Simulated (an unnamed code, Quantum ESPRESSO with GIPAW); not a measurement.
# ²⁹Si MAS NMR of CaSi₂O₅ glass, calculated

The model of silicate glass has 32 atoms (Ca₄Si₈O₂₀). It was melted and quenched by classical molecular dynamics and then relaxed with PBE. GIPAW shieldings (PBE, Quantum ESPRESSO) of its 8 Si atoms became shifts by a line fitted to 11 measured values of crystals (zero: tetramethylsilane), with a scatter of 1.4 ppm. The spectrum is drawn for fast spinning at 18.8 T, each atom's line broadened by 4 ppm. The legend counts the atoms of each kind, Qⁿ having n bridging oxygens.

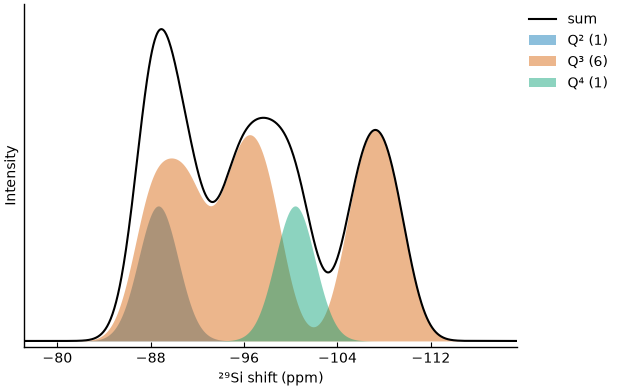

On average the isotropic shift is −88.7 ppm for Q² (one atom), −97.8 ppm for Q³ and −100.4 ppm for Q⁴ (one atom). No two atoms of a glass have quite the same surroundings, which spreads their shifts into a band. Its humps here come from there being just 8 atoms. The cell is small and was quenched fast, so it shows how the kinds of atom differ, not how many of each a real glass holds.

Measured cost of this study's runs, whether or not they are used above (PBE, CaSi2O5, 32 atoms, k-mesh 2×2×2), on shared hosts:

| program | run | cutoff | hardware | wall time |
| --- | --- | --- | --- | --- |
| unnamed code | cell relaxation | 420 eV | 4 threads of Arm Neoverse V1 | 2.6 min |
| unnamed code | SCF and fields at the nuclei | 420 eV | 4 threads of Arm Neoverse V1 | 17 s |

Each time is that of one step. Some steps read the files of earlier runs, which need not all be listed here.

[This study's Quantum ESPRESSO runs used a patched development version (8.0dev).]
